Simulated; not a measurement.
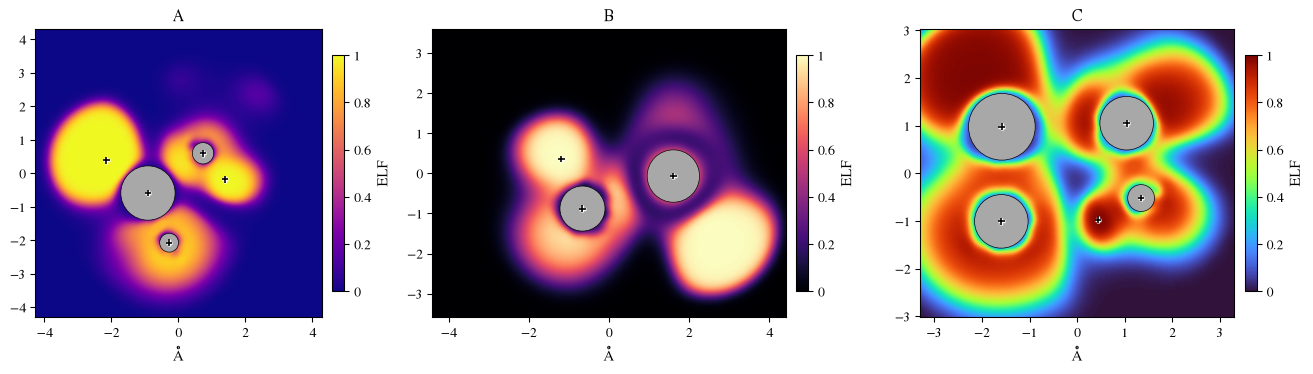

The electron localisation function of 3 systems, each on a plane through atoms (crosses mark nuclei in the plane; grey discs cover the cores).

Level of theory: RKS PBE0-D4/def2-TZVPP.

System 1: CH₆AlNO, the plane of atoms N2, Al1 and H6. The product side of a reaction path; geometry: PBE0-D4/def2-TZVP.

```yaml
atoms:
  - { symbol: Al, position_ang: [-0.9958, 0.0328, 1.4786] }
  - { symbol: N, position_ang: [0.5474, 0.2148, 0.1756] }
  - { symbol: C, position_ang: [0.3206, -0.2603, -1.1991] }
  - { symbol: O, position_ang: [-1.4103, 1.5662, 1.7566] }
  - { symbol: H, position_ang: [0.5567, 1.2355, 0.2163] }
  - { symbol: H, position_ang: [-1.2086, -1.5241, 1.6878] }
  - { symbol: H, position_ang: [1.4444, -0.1150, 0.5196] }
  - { symbol: H, position_ang: [1.1315, 0.0262, -1.8710] }
  - { symbol: H, position_ang: [0.2244, -1.3459, -1.1952] }
  - { symbol: H, position_ang: [-0.6102, 0.1699, -1.5694] }
```

System 2: H₄SSn···AsH₃, the plane of atoms Sn1, S2 and H8. The reactant side of a reaction path; geometry: PBE0-D4/def2-TZVP; core potentials replace the inner electrons of Sn.

```json
{"atom": "Sn", "x (Å)": "-1.3636", "y (Å)": "1.1241", "z (Å)": "-1.1507"}
{"atom": "S", "x (Å)": "-0.8063", "y (Å)": "1.4438", "z (Å)": "1.1695"}
{"atom": "H", "x (Å)": "-0.8192", "y (Å)": "-0.4049", "z (Å)": "-1.6736"}
{"atom": "H", "x (Å)": "-3.0621", "y (Å)": "1.2170", "z (Å)": "-1.2050"}
{"atom": "H", "x (Å)": "-0.6346", "y (Å)": "2.3636", "z (Å)": "-2.0645"}
{"atom": "H", "x (Å)": "1.6790", "y (Å)": "-1.2993", "z (Å)": "2.1546"}
{"atom": "As", "x (Å)": "1.6643", "y (Å)": "-1.3533", "z (Å)": "0.6360"}
{"atom": "H", "x (Å)": "0.4948", "y (Å)": "1.6611", "z (Å)": "0.9147"}
{"atom": "H", "x (Å)": "0.3540", "y (Å)": "-2.1210", "z (Å)": "0.6106"}
{"atom": "H", "x (Å)": "2.4936", "y (Å)": "-2.6310", "z (Å)": "0.6084"}
```

System 3: H₂OS₂Si, the plane of atoms S4, O1 and H6. Geometry: PBE0-D4/def2-TZVP.

```json
{"atom": "O", "x (Å)": "-0.4974", "y (Å)": "-1.0742", "z (Å)": "0.6654"}
{"atom": "S", "x (Å)": "-0.5630", "y (Å)": "0.3510", "z (Å)": "-1.9440"}
{"atom": "Si", "x (Å)": "0.4244", "y (Å)": "1.6848", "z (Å)": "-0.8546"}
{"atom": "S", "x (Å)": "0.2741", "y (Å)": "0.1815", "z (Å)": "1.2862"}
{"atom": "H", "x (Å)": "1.5695", "y (Å)": "-0.1740", "z (Å)": "1.0934"}
{"atom": "H", "x (Å)": "-0.6439", "y (Å)": "-0.8512", "z (Å)": "-0.3119"}
```

> Match each panel to its system.

Panel A is system 1, CH₆AlNO: the plane holds Al, N, O and H. Al–O (1.61 Å): the ELF peaks at about 0.85 in the valence shell of O, 0.6 Å from its nucleus, and is about 0.40 at the midpoint. Panel B is system 2, H₄SSn···AsH₃: the plane holds Sn, S and H. Sn–S (2.41 Å): the ELF peaks at about 0.85 in the valence shell of S, 0.9 Å from its nucleus, and drops to about 0.20 between the two atoms. Panel C is system 3, H₂OS₂Si: the plane holds O, S, Si and H. S–O (1.60 Å): the ELF peaks at about 0.80 between the atoms (a shared but strongly polarised pair).

Timing: 3 timed runs behind this (PBE0-D4/def2-TZVPP; inputs of 6 to 10 atoms) took 2.1 to 3.2 s of wall time each, on 2 to 8 threads of Arm Neoverse V1 or Arm Neoverse V2. Launch command of the longest: `dft run in.yaml --threads 2 --pin off --events-out ev --progress --plain --max-ram 4352MiB`. The hosts were shared, so the times are rough. The program was a development build.
